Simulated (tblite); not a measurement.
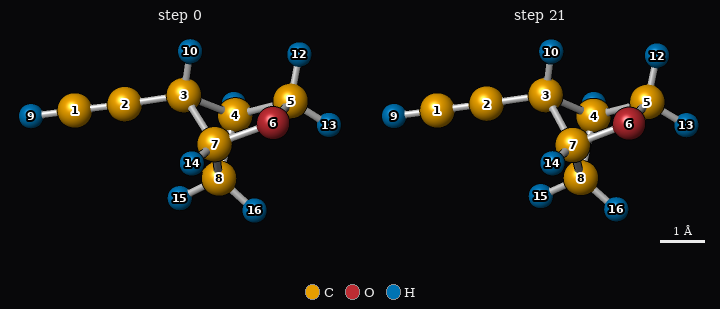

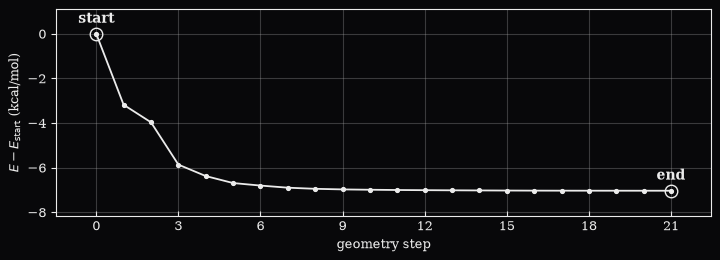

First and last geometry of a relaxation of C7H8O, with the history of the run. The picture is a ball-and-stick view, seen face on.

Level of theory: GFN2-xTB geometry optimisation, gas phase in tblite 0.8.0. 

Q: Read the history and describe the run.

A: It converged. Over 21 geometry steps the energy falls by 7.03 kcal/mol. The atom that moves furthest after the best rigid fit is the O atom (0.096 Å). Largest moves by element: O 0.096 Å, C 0.078 Å, H 0.072 Å. Near-neighbour distances that change, for instance: C–O 1.461 → 1.417 Å, C–C 1.592 → 1.551 Å, C–C 1.565 → 1.536 Å, C–H 1.062 → 1.049 Å. Among the angles between lasting bonds that change: C–C–H 118.5° → 113.5°, C–C–H 117.7° → 113.6°, O–C–H 114.9° → 111.1°.

The GFN2-xTB geometry optimisation behind this (16 atoms in its input) took 0.61 s of wall time on one thread of AMD EPYC, with a peak memory of 0.18 GiB. The host was shared with other jobs.
